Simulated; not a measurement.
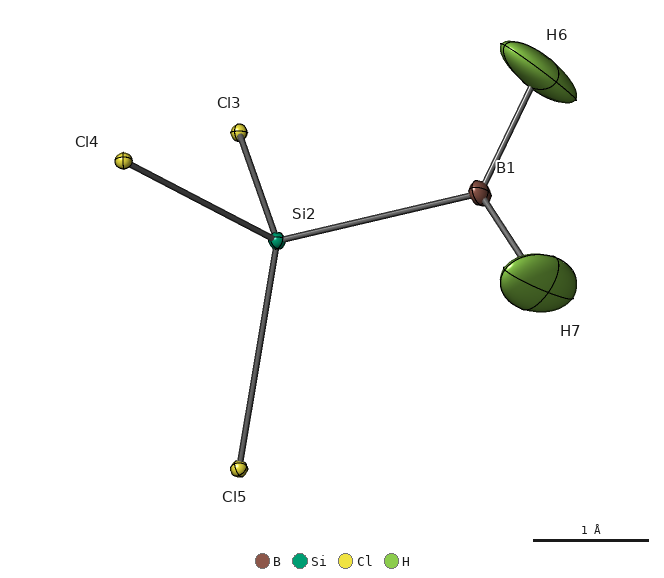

Displacement ellipsoids at the 50 % level, from the internal vibrations of the free molecule (harmonic, no overall translation or rotation; no half-axis is drawn under 0.075 Å). Vibrations computed with RKS PBE0-D4/def2-TZVP. Temperature: 0 K (zero-point motion alone).

Which atom has the largest mean-square displacement?

Answer. H6, H7, with U_eq = 0.0464 Å².

Does H6 move more along its bond or across it?

Answer. Across it: the root-mean-square amplitude is 0.102 Å along the bond and up to 0.314 Å across, since bending and torsion are softer than stretching.

List U_eq and the three principal root-mean-square amplitudes for each kind of atom.

```csv
atom,U_eq (Å²),rms amplitudes (Å)
B1,0.0049,"0.053, 0.072, 0.082"
Si2,0.0012,"0.034, 0.034, 0.036"
"Cl3, Cl5",0.0011,"0.029, 0.034, 0.035"
Cl4,0.0012,"0.032, 0.035, 0.035"
"H6, H7",0.0464,"0.097, 0.177, 0.314"
```

Timing: a run of the PBE0-D4/def2-TZVP vibrational analysis behind this (7 atoms in its input) took 64 s of wall time on 4 threads of Intel Xeon Platinum 8581C. The host was shared, so the time is rough. The program was a development build.
